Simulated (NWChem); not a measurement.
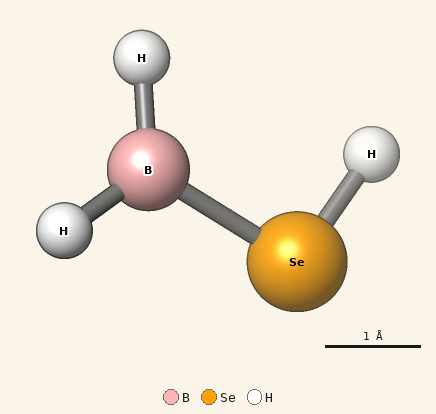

The input geometry (ball-and-stick view, seen at a tilt). Bond lengths as drawn: B–H 1.19 Å, B–Se 1.90 Å and H–Se 1.47 Å.

Single-point calculation of BH₃Se

The run: single-point calculation of BH₃Se. Method and program: M06-2X/3-21G, RKS, dispersion D3(0) (NWChem 7.3.0).

### The input
```
start struct
title "BH3Se energy"
memory 2200 mb

geometry units angstrom noautosym nocenter noautoz
  B     -3.741650     4.221550     0.620600
  Se    -2.822120     2.806040    -0.248430
  H     -3.235850     4.825340     1.511410
  H     -4.837200     4.452520     0.214630
  H     -1.579360     2.869240     0.534150
end

basis spherical bse
  B library 3-21G
  Se library 3-21G
  H library 3-21G
end

dft
  xc m06-2x
  disp vdw 3
  grid fine
  convergence energy 1e-08
  maxiter 100
  mulliken
  noprint "final vectors analysis"
end

task dft energy
```

Run as:
```bash
nwchem struct.nw > struct.out
```

### Log
```
Northwest Computational Chemistry Package (NWChem) 7.3.0
             --------------------------------------------------------

           Job information
           ---------------

    nwchem branch   = 7.3.0
    use scalapack   = T
    input           = struct.nw
    prefix          = struct.
    data base       = ./struct.db
    status          = startup
    nproc           =        1

           Memory information
           ------------------

    heap     =     72089600 doubles =      550.0 Mbytes
    stack    =     72089597 doubles =      550.0 Mbytes
    global   =    144179200 doubles =     1100.0 Mbytes (distinct from heap & stack)
    total    =    288358397 doubles =     2200.0 Mbytes
    verify   = yes
    hardfail = no

           Directory information
           ---------------------

  0 permanent = .
  0 scratch   = .

                                NWChem Input Module
                                -------------------

                                   BH3Se energy
                                   ------------

 Scaling coordinates for geometry "geometry" by  1.889725989
 (inverse scale =  0.529177249)

                             Geometry "geometry" -> ""
                             -------------------------

 Output coordinates in angstroms (scale by  1.889725989 to convert to a.u.)

  No.       Tag          Charge          X              Y              Z
 ---- ---------------- ---------- -------------- -------------- --------------
    1 B                    5.0000    -3.74165000     4.22155000     0.62060000
    2 Se                  34.0000    -2.82212000     2.80604000    -0.24843000
    3 H                    1.0000    -3.23585000     4.82534000     1.51141000
    4 H                    1.0000    -4.83720000     4.45252000     0.21463000
    5 H                    1.0000    -1.57936000     2.86924000     0.53415000

      Atomic Mass
      -----------

      B                 11.009310
      Se                78.918300
      H                  1.007825

 Effective nuclear repulsion energy (a.u.)      79.1439920246

            Nuclear Dipole moment (a.u.)
            ----------------------------
        X                 Y               Z
 ---------------- ---------------- ----------------
  -234.9170154896   243.1325425332    -5.8268378050

            XYZ format geometry
            -------------------
     5
 geometry
 B                    -3.74165000     4.22155000     0.62060000
 Se                   -2.82212000     2.80604000    -0.24843000
 H                    -3.23585000     4.82534000     1.51141000
 H                    -4.83720000     4.45252000     0.21463000
 H                    -1.57936000     2.86924000     0.53415000

 ==============================================================================
                                internuclear distances
 ------------------------------------------------------------------------------
       center one      |      center two      | atomic units |  angstroms
 ------------------------------------------------------------------------------
    2 Se               |   1 B                |     3.58770  |     1.89853
    3 H                |   1 B                |     2.24706  |     1.18909
    4 H                |   1 B                |     2.25059  |     1.19096
    5 H                |   2 Se               |     2.77788  |     1.46999
 ------------------------------------------------------------------------------
                         number of included internuclear distances:          4
 ==============================================================================

 ==============================================================================
                                 internuclear angles
 ------------------------------------------------------------------------------
        center 1       |       center 2       |       center 3       |  degrees
 ------------------------------------------------------------------------------
    2 Se               |   1 B                |   3 H                |   121.03
    2 Se               |   1 B                |   4 H                |   115.73
    3 H                |   1 B                |   4 H                |   123.24
    1 B                |   2 Se               |   5 H                |    97.69
 ------------------------------------------------------------------------------
                            number of included internuclear angles:          4
 ==============================================================================

                      Basis "ao basis" -> "" (spherical)
                      -----
  [basis functions not shown]

 Summary of "ao basis" -> "" (spherical)
 ------------------------------------------------------------------------------
       Tag                 Description            Shells   Functions and Types
 ---------------- ------------------------------  ------  ---------------------
 B                           3-21G                   5        9   3s2p
 Se                          3-21G                  10       22   5s4p1d
 H                           3-21G                   2        2   2s

                                 NWChem DFT Module
                                 -----------------

                                   BH3Se energy

 Summary of "ao basis" -> "ao basis" (spherical)
 ------------------------------------------------------------------------------
       Tag                 Description            Shells   Functions and Types
 ---------------- ------------------------------  ------  ---------------------
 B                           3-21G                   5        9   3s2p
 Se                          3-21G                  10       22   5s4p1d
 H                           3-21G                   2        2   2s

  Caching 1-el integrals
  itol2e modified to match energy
  convergence criterion.
  tol_rho modified to match energy
  convergence criterion.

            General Information
            -------------------
          SCF calculation type: DFT
          Wavefunction type:  closed shell.
          No. of atoms     :     5
          No. of electrons :    42
           Alpha electrons :    21
            Beta electrons :    21
          Charge           :     0
          Spin multiplicity:     1
          Use of symmetry is: off; symmetry adaption is: off
          Maximum number of iterations: 100
          AO basis - number of functions:    37
                     number of shells:    21
          Convergence on energy requested:  1.00D-08
          Convergence on density requested:  1.00D-05
          Convergence on gradient requested:  5.00D-04

              XC Information
              --------------
                       M06-2X Method XC Functional
                     Hartree-Fock (Exact) Exchange  0.540
                        M06-2X Exchange Functional  1.000
                      M06-2X Correlation Potential  1.000

             Grid Information
             ----------------
          Grid used for XC integration:  fine
          Radial quadrature: Mura-Knowles
          Angular quadrature: Lebedev.
          Tag              B.-S. Rad. Rad. Pts. Rad. Cut. Ang. Pts.
          ---              ---------- --------- --------- ---------
          B                   0.85       70           8.0       590
          Se                  1.15      140           8.0       974
          H                   0.35       60          10.0       590
          Grid pruning is: on
          Number of quadrature shells:   390
          Spatial weights used:  Erf1

          Convergence Information
          -----------------------
          Convergence aids based upon iterative change in
          total energy or number of iterations.
          Levelshifting, if invoked, occurs when the
          HOMO/LUMO gap drops below (HL_TOL):  1.00D-02
          DIIS, if invoked, will attempt to extrapolate
          using up to (NFOCK): 10 stored Fock matrices.

                    Damping( 0%)  Levelshifting(0.5)       DIIS
                  --------------- ------------------- ---------------
          dE  on:    start            ASAP                start
          dE off:    2 iters        100 iters           100 iters

      Screening Tolerance Information
      -------------------------------
          Density screening/tol_rho:  1.00D-11
          AO Gaussian exp screening on grid/accAOfunc:  18
          CD Gaussian exp screening on grid/accCDfunc:  20
          XC Gaussian exp screening on grid/accXCfunc:  20
          Schwarz screening/accCoul:  1.00D-09

      Dispersion Parameters
      ---------------------

             DFT-D3 Model
          s6 scale factor  :        1.000000000000
          s8 scale factor  :        0.000000000000
          sr6 scale factor :        1.619000000000
          sr8 scale factor :        1.000000000000
              vdW contrib  :       -0.000007378523

      Superposition of Atomic Density Guess
      -------------------------------------

 Sum of atomic energies:       -2414.34253379

      Non-variational initial energy
      ------------------------------

 Total energy =   -2414.978041
 1-e energy   =   -3522.362078
 2-e energy   =    1028.240045
 HOMO         =      -0.310325
 LUMO         =       0.000596

   Time after variat. SCF:      0.1

     ---------------------------------------------
      Total Density - Mulliken Population Analysis
     ---------------------------------------------

    Atom       Charge   Shell Charges
 -----------   ------   -------------------------------------------------------
    1 B    5     5.06   1.99  0.47  1.01  0.82  0.78
    2 Se  34    34.14   2.00  2.00  5.99  2.00  5.96  0.78  2.06  1.10  2.25  9.99
    3 H    1     0.98   0.44  0.54
    4 H    1     0.98   0.44  0.54
    5 H    1     0.83   0.34  0.49
   Time prior to 1st pass:      0.1

 Grid_pts file          = ./struct.gridpts.0
 Record size in doubles =  12289        No. of grid_pts per rec  =   3070
 Max. records in memory =    138        Max. recs in file   = *********

           Memory utilization after 1st SCF pass:
           Heap Space remaining (MW):       36.84            36836720
          Stack Space remaining (MW):       72.09            72089220

   convergence    iter        energy       DeltaE   RMS-Dens  Diis-err    time
 ---------------- ----- ----------------- --------- --------- ---------  ------
 d= 0,ls=0.0,diis     1  -2416.7094644809 -2.50D+03  1.45D-02  1.61D-01     0.8
 d= 0,ls=0.0,diis     2  -2416.7297999063 -2.03D-02  6.81D-03  3.18D-02     1.3
 d= 0,ls=0.0,diis     3  -2416.7342642702 -4.46D-03  2.36D-03  5.76D-03     1.8
 d= 0,ls=0.0,diis     4  -2416.7353696688 -1.11D-03  3.60D-04  7.76D-05     2.3
 d= 0,ls=0.0,diis     5  -2416.7353862020 -1.65D-05  6.38D-05  1.20D-06     2.9
 d= 0,ls=0.0,diis     6  -2416.7353865320 -3.30D-07  1.18D-05  7.08D-08     3.4
 d= 0,ls=0.0,diis     7  -2416.7353865477 -1.58D-08  2.49D-06  1.84D-09     3.9
 d= 0,ls=0.0,diis     8  -2416.7353865484 -7.31D-10  8.80D-07  1.54D-10     4.5

         Total DFT energy =    -2416.735386548436
      One electron energy =    -3523.115003352577
           Coulomb energy =     1119.537991955685
    Exchange-Corr. energy =      -92.302359797670
 Nuclear repulsion energy =       79.143992024649

    Dispersion correction =       -0.000007378523

 Numeric. integr. density =       41.999999196677

     Total iterative time =      4.3s

     ---------------------------------------------
      Total Density - Mulliken Population Analysis
     ---------------------------------------------

    Atom       Charge   Shell Charges
 -----------   ------   -------------------------------------------------------
    1 B    5     5.24   1.99  0.43  1.26  0.76  0.82
    2 Se  34    33.94   2.00  2.00  5.99  2.00  5.96  0.81  2.08  1.14  1.97  9.99
    3 H    1     0.93   0.46  0.47
    4 H    1     0.92   0.46  0.47
    5 H    1     0.97   0.43  0.54

     -------------------------------------------
      Total Density - Lowdin Population Analysis
     -------------------------------------------

    Atom       Charge   Shell Charges
 -----------   ------   -------------------------------------------------------
    1 B    5     5.28   1.98  0.43  1.17  0.55  1.15
    2 Se  34    33.78   2.00  1.99  5.99  1.99  5.80  0.84  2.08  0.83  2.27  9.99
    3 H    1     0.98   0.45  0.53
    4 H    1     0.97   0.45  0.53
    5 H    1     0.98   0.43  0.55

 center of mass
 --------------
 x =  -5.56314682 y =   5.69587484 z =  -0.21337531

 moments of inertia (a.u.)
 ------------------
         126.564789499742          57.426477163217          28.417409458927
          57.426477163217          86.826114983709         -54.713373079077
          28.417409458927         -54.713373079077         137.956109086352

     Multipole analysis of the density
     ---------------------------------

     L   x y z        total         alpha         beta         nuclear
     -   - - -        -----         -----         ----         -------
     0   0 0 0     -0.000000    -21.000000    -21.000000     42.000000

     1   1 0 0      0.282192    117.599604    117.599604   -234.917015
     1   0 1 0      0.026026   -121.553258   -121.553258    243.132543
     1   0 0 1      0.189273      3.008055      3.008055     -5.826838

     2   2 0 0    -22.171936   -684.502304   -684.502304   1346.832671
     2   1 1 0      1.282596    696.831992    696.831992  -1392.381389
     2   1 0 1     -0.522997    -10.000712    -10.000712     19.478427
     2   0 2 0    -20.227818   -738.896816   -738.896816   1457.565813
     2   0 1 1      0.804170      1.867592      1.867592     -2.931015
     2   0 0 2    -20.363007    -22.037184    -22.037184     23.711360

 Task  times  cpu:        4.5s     wall:        4.5s
 Total times  cpu:        4.5s     wall:        4.5s
```

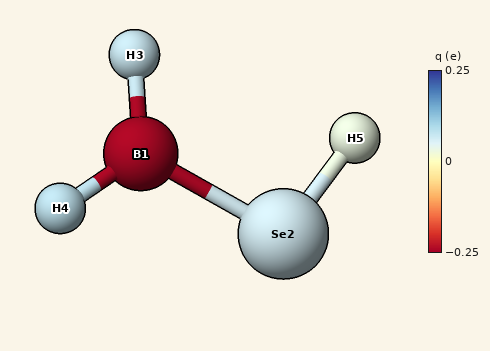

Mulliken charges, as the colour of each atom (ball-and-stick view, seen at a tilt; atoms are numbered from 1 in the order of the input). By element: B −0.24, Se +0.06 and H +0.03 to +0.08 e.

### Summary

```tsv
quantity	value
outcome	converged
total energy	−2416.735387 hartree
dispersion energy	−0.000007 hartree
basis functions	37
dipole moment	0.87 D
hardware	1 thread of Intel Xeon @ 2.50GHz (Skylake/Cascade Lake), 16 GiB of memory available, shared host
wall time	5.1 s
peak memory	0.12 GiB
```
